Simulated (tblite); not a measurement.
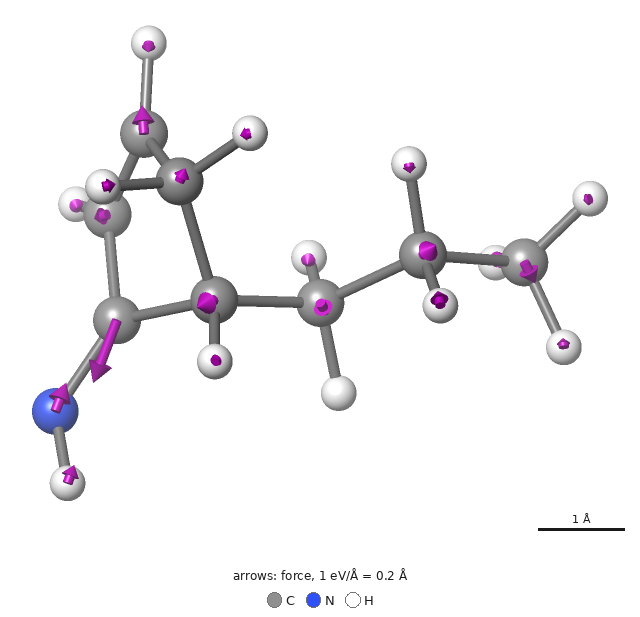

Starting geometry of C8H13N with the computed forces as purple arrows. Style: ball-and-stick. Shown face on.

All numbers below come from tblite, GFN2-xTB geometry optimisation, gas phase. 

> What follows when this structure is relaxed?

It isn't relaxed: the largest force vector, on a C atom, is 4.00 eV/Å. The final displacements have little in common with the starting forces (cosine between the two patterns 0.15). The energy falls by 21.3 kcal/mol in 116 geometry steps. The largest move after the best rigid fit is that of an H atom, 1.63 Å. Largest moves by element: H 1.63 Å, C 0.91 Å, N 0.62 Å. Among the contacts that change: C–C 1.489 → 1.527 Å, C–H 1.131 → 1.093 Å, C–N 1.298 → 1.261 Å, C–H 1.099 → 1.077 Å. Among the angles between lasting bonds that change: C–N–H 123.1° → 115.1°, C–C–C 97.2° → 104.4°, C–C–C 98.8° → 104.5°. Among other motions, torsion angles change about C–C by about 45°, C–C by about 45°, C–C by about 30°.

Time and hardware: the GFN2-xTB geometry optimisation behind this (22 atoms in its input) took 6.1 s of wall time on one thread of Intel Xeon at 2.5 GHz, with a peak memory of 0.18 GiB. The host was shared with other jobs, which can slow a run.
